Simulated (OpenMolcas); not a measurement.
## Molecular dynamics of O2 (part 1 of 5)

- system: O2, multiplicity 3
- method: CASSCF/ANO-R1, sfX2C (OpenMolcas 26.06)

The geometry comes from this level: PBE0-D4/def2-TZVP.

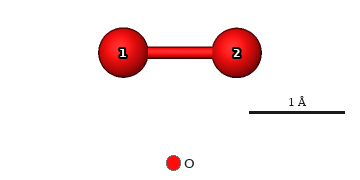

Fig. 1: The input geometry (ball-and-stick view, seen on its broad side; atoms are numbered from 1 in the order of the input).

The input:
```
&gateway
coord
2
angstrom
O        0.509550      -0.164850       0.262450
O       -0.509550       0.164850      -0.262450
basis=ANO-R1
group=NoSym
>>> COPY $CurrDir/step2.RasOrb $Project.RasOrb
>>> EXPORT MOLCAS_MAXITER=10
>>> Do While
&seward
&rasscf
fileorb=$Project.RasOrb
spin=3
nactel=4 0 0
inactive=6
ras2=4
ciroot=4 4 1
rlxroot=3
orblisting=Nothing
&alaska
&dynamix
velver
dt=20
velo=0
ther=0
>>> EndDo
```

Launched with:
```bash
export MOLCAS_MEM=1860
pymolcas step11.input > step11.log
```

What the program printed:
```
--- Start Module: gateway ---

                                              &GATEWAY

                       available to each process: 1.9 GB of memory, 1 thread

++    Symmetry information:
      ---------------------

                    Character Table for C1

                             E
                    a        1  x, y, xy, Rz, z, xz, Ry, yz, Rx, I
--

++    Basis set information:
      ----------------------

      Basis set label: O.ANO-R...3S2P1D.

      Electronic valence basis set:
      ------------------
      Associated Effective Charge   8.000000 au
      Associated Actual Charge      8.000000 au
      Nuclear Model: Finite nucleus - Gaussian distribution
        Gaussian exponent, Xi/bohr**(-2):  5.86314E+08

      Shell  nPrim  nBasis  Cartesian Spherical Contaminant
         s      13       3        X
         p       8       2        X
         d       4       1                 X
--

++    Molecular structure info:
      -------------------------

                    ************************************************
                    **** Cartesian Coordinates / bohr, angstrom ****
                    ************************************************

     Center  Label                x              y              z                     x              y              z
        1      O1               0.962910      -0.311521       0.495959              0.509550      -0.164850       0.262450
        2      O2              -0.962910       0.311521      -0.495959             -0.509550       0.164850      -0.262450
--

            Nuclear Potential Energy             28.39299305 au

--- Stop Module: gateway /rc=_RC_ALL_IS_WELL_ ---

>>> COPY step2.RasOrb step11.RasOrb

>>> EXPORT MOLCAS_MAXITER = 10

--- Start Module: seward ---

                                              &SEWARD

                       available to each process: 1.9 GB of memory, 1 thread

               SEWARD will generate:
                  Multipole Moment integrals up to order  2
                  Kinetic Energy integrals
                  Nuclear Attraction integrals (finite nuclei - Gaussian type)
                  One-Electron Hamiltonian integrals
                  Velocity integrals
                  Relativistic X2C integrals
                  Orbital angular momentum around (  0.0000   0.0000   0.0000 )
                  Velocity quadrupole around (  0.0000   0.0000   0.0000 )
                  Atomic mean-field integrals
                  Two-Electron Repulsion integrals

                   Integrals are discarded if absolute value <: 1.00E-14
                   Integral cutoff threshold is set to       <: 1.00E-16

            Nuclear Potential Energy             28.39299305 au

      Basis set specifications :
      Symmetry species         a
      Basis functions           28

--- Stop Module: seward /rc=_RC_ALL_IS_WELL_ ---

--- Start Module: rasscf ---

                                              &RASSCF

                       available to each process: 1.9 GB of memory, 1 thread

      Header of the ONEINT file:
      --------------------------

      OrdInt status: non-squared

      Cartesian coordinates in angstrom:
      -----------------------------------------------------
      No.  Label        X            Y            Z
      -----------------------------------------------------
       1   O1         0.50955000  -0.16485000   0.26245000
       2   O2        -0.50955000   0.16485000  -0.26245000
      -----------------------------------------------------
      Nuclear repulsion energy =   28.39299305

++    Wave function specifications:
      -----------------------------

      Number of closed shell electrons          12
      Number of electrons in active shells       4
      Max number of holes in RAS1 space          0
      Max nr of electrons in RAS3 space          0
      Number of inactive orbitals                6
      Number of active orbitals                  4
      Number of secondary orbitals              18
      Spin quantum number                      1.0
      State symmetry                             1
--

++    Orbital specifications:
      -----------------------

      Symmetry species                           1
                                                 a
      Frozen orbitals                            0
      Inactive orbitals                          6
      Active orbitals                            4
      RAS1 orbitals                              0
      RAS2 orbitals                              4
      RAS3 orbitals                              0
      Secondary orbitals                        18
      Deleted orbitals                           0
      Number of basis functions                 28
--

++    CI expansion specifications:
      ----------------------------

      Number of CSFs                            15
      Number of determinants                    16
      Number of root(s) required                 4
      Root chosen for geometry opt.              3
      CI roots used                              1     2     3     4
      weights                                0.250 0.250 0.250 0.250
      highest root included in the CI            4
      max. size of the explicit Hamiltonian     15
--

++    Optimization specifications:
      ----------------------------

      RASSCF algorithm: Conventional
      Maximum number of macro iterations       200
      Maximum number of SX iterations          100
      Threshold for RASSCF energy            1.000E-08
      Threshold for max MO rotation          1.000E-01
      Threshold for max BLB element          1.000E-04
      Level shift parameter                  5.000E-01
      Make Quasi-Newton update
--

      The MO-coefficients are taken from the file:
      step11.RasOrb
      Title: RASSCF average (pseudo-natural) orbitals

      Total molecular charge    0.00

      ************************************************************************************************************************
      *                                            Wave function control section                                             *
      ************************************************************************************************************************

                                         RASSCF iterations: Energy and convergence statistics
                                         ----------------------------------------------------

          iter iter root      energy       change     param      element    value   shift minimum  type update hh:mm:ss
 Nr of preliminary CI iterations:   1
        1   1  101    0  -148.02749651    0.00E+00   2.96E-01*   3   7 1  3.73E-01*  0.69   0.00    SX    NO    0:00:00
        2   1  101    0  -148.70634527   -6.79E-01*  3.88E-01*   5  10 1  3.80E-01*  0.32   0.00    SX    NO    0:00:00
        3   1   96    0  -149.27172292   -5.65E-01*  1.66E-01*   5  10 1  3.95E-01*  0.38   0.00    SX    NO    0:00:00
        4   1   19    0  -149.43604383   -1.64E-01*  8.72E-02    5  10 1  2.30E-01*  0.41   0.00    SX    NO    0:00:00
        5   1    8    0  -149.48411376   -4.81E-02*  7.39E-02    5  10 1  1.26E-01*  0.43   2.10    LS   YES    0:00:00
        6   1   10    0  -149.50163592   -1.75E-02* -7.61E-02    5  10 1  3.39E-02*  0.43   1.31    QN   YES    0:00:00
        7   1    9    0  -149.50484355   -3.21E-03* -7.88E-02    5  12 1  9.43E-03*  0.42   1.55    QN   YES    0:00:00
        8   1    9    0  -149.50611045   -1.27E-03* -8.58E-02    5  10 1 -8.28E-03*  0.41   1.82    QN   YES    0:00:00
        9   1    9    0  -149.50689822   -7.88E-04* -6.02E-02    5  10 1 -1.01E-02*  0.40   1.80    LS   YES    0:00:00
       10   1    9    0  -149.50709157   -1.93E-04* -2.73E-02    5  10 1 -1.11E-02*  0.39   1.16    QN   YES    0:00:00
       11   1    8    0  -149.50734889   -2.57E-04* -3.56E-02    5  12 1 -6.41E-03*  0.39   2.41    LS   YES    0:00:00
       12   1    9    0  -149.50748028   -1.31E-04* -3.25E-03    5  12 1 -3.73E-03*  0.39   1.07    QN   YES    0:00:00
       13   1    8    0  -149.50750560   -2.53E-05* -1.54E-03    5  12 1 -1.44E-03*  0.39   1.48    LS   YES    0:00:00
       14   1    7    0  -149.50750881   -3.21E-06*  1.56E-03    5  20 1 -5.63E-04*  0.39   1.06    QN   YES    0:00:00
       15   1    7    0  -149.50751040   -1.59E-06*  6.05E-04    6  14 1 -1.28E-04*  0.39   1.29    QN   YES    0:00:00
       16   1    6    0  -149.50751056   -1.62E-07* -7.81E-05    9  11 1 -5.78E-05   0.39   1.15    QN   YES    0:00:00
       17   1    5    0  -149.50751058   -1.34E-08*  4.26E-05    9  11 1 -1.88E-05   0.39   1.37    QN   YES    0:00:00
       18   1    4    0  -149.50751058   -2.00E-09   6.82E-06    5  12 1  4.65E-06   0.39   1.11    QN   YES    0:00:00
      Convergence after 18 iterations
       19   1    4    0  -149.50751058   -1.07E-10   6.82E-06    5  12 1  1.35E-06   0.39   1.11    QN   YES    0:00:00

      ************************************************************************************************************************
                                                      Wave function printout:
                       occupation of active orbitals, and spin coupling of open shells (u,d: Spin up or down)
      ************************************************************************************************************************

      Note: transformation to natural orbitals
      has been made, which may change the order of the CSFs.

      printout of CI-coefficients larger than  0.05 for root  1
      energy=    -149.749113
      conf/sym  1111     Coeff  Weight
             8  uu20   0.99900 0.99801

      printout of CI-coefficients larger than  0.05 for root  2
      energy=    -149.475036
      conf/sym  1111     Coeff  Weight
             3  u2u0  -0.99961 0.99922

      printout of CI-coefficients larger than  0.05 for root  3
      energy=    -149.473943
      conf/sym  1111     Coeff  Weight
             1  2uu0   0.99963 0.99927

      printout of CI-coefficients larger than  0.05 for root  4
      energy=    -149.331950
      conf/sym  1111     Coeff  Weight
             2  2u0u  -0.05671 0.00322
            14  0u2u  -0.99839 0.99678

      Natural orbitals and occupation numbers for root  1
      sym 1:   1.000000   1.000000   1.996011   0.003989

      Natural orbitals and occupation numbers for root  2
      sym 1:   1.000000   1.998439   1.000000   0.001561

      Natural orbitals and occupation numbers for root  3
      sym 1:   1.998537   1.000000   1.000000   0.001463

      Natural orbitals and occupation numbers for root  4
      sym 1:   0.006432   1.000000   1.993568   1.000000

      ************************************************************************************************************************
      *                                                    Final results                                                     *
      ************************************************************************************************************************

++    Final optimization conditions:
      ------------------------------

      Average CI energy                            -149.50751058
      RASSCF energy for state  3                   -149.47394347
      Super-CI energy                                -0.00000000
      RASSCF energy change                           -0.00000000
      Max change in MO coefficients               4.561E-06
      Max non-diagonal density matrix element     6.822E-06
      Maximum BLB matrix element                  1.346E-06
      (orbital pair   5,  12 in symmetry   1)
      Norm of electronic gradient            1.136E-01
--

      Final state energy(ies):
      ------------------------

::    RASSCF root number  1 Total energy:   -149.74911302
::    RASSCF root number  2 Total energy:   -149.47503556
::    RASSCF root number  3 Total energy:   -149.47394347
::    RASSCF root number  4 Total energy:   -149.33195028
      Von Neumann Entropy (Root   1) =  1.02076

      Mulliken population analysis for root number:  1
      -----------------------------------------------

++    Molecular charges:
      ------------------

      Mulliken charges per centre
      ---------------------------

                O1      O2
      Total    8.0000  8.0000

      N-E     -0.0000  0.0000

      Total electronic charge=   16.000000

      Total            charge=   -0.000000
--

      Expectation values of various properties for root number:  1
      -----------------------------------------------------------

++    Molecular properties:
      ---------------------

      Charge (e):
                      =   -0.0000
      Dipole Moment (debye):
      Origin of the operator (angstrom)=    0.0000    0.0000    0.0000
                   X= -1.0285E-05               Y= -6.9860E-06               Z=  2.2836E-07           Total=  1.2435E-05
      Quadrupole Moment (debye*angstrom):
      Origin of the operator (angstrom)=    0.0000    0.0000    0.0000
                  XX= -1.0061E+01              XY=  8.3234E-02              XZ= -1.0559E-01              YY= -9.8437E+00
                  YZ=  2.5922E-02              ZZ= -9.9209E+00
      In traceless form (debye*angstrom)
                  XX= -1.7859E-01              XY=  1.2485E-01              XZ= -1.5839E-01              YY=  1.4723E-01
                  YZ=  3.8883E-02              ZZ=  3.1365E-02
--

      Mulliken spin population analysis for root number:  1
      ---------------------------------------------------

++    Molecular charges:
      ------------------

      Mulliken spin population per centre
      ---------------------------

                O1      O2
      Total    1.0000  1.0000

      Total electronic spin=    2.000000
--

      LoProp population analysis for root number:  1
      -----------------------------------------------

++    LoProp analysis:
      ----------------

++    Static properties:
      ------------------

      LoProp Charges per center

                   O1       O2
      Nuclear      8.0000   8.0000
      Electronic  -8.0000  -8.0000

      Total       -0.0000   0.0000
--

      Natural Bond Order analysis for root number:  1
```

Timing: the OpenMolcas run behind this (2 atoms in its input) took 26 s of wall time on one thread of Intel Xeon 6975P-C (Granite Rapids). The host was shared with other jobs, which can slow a run.
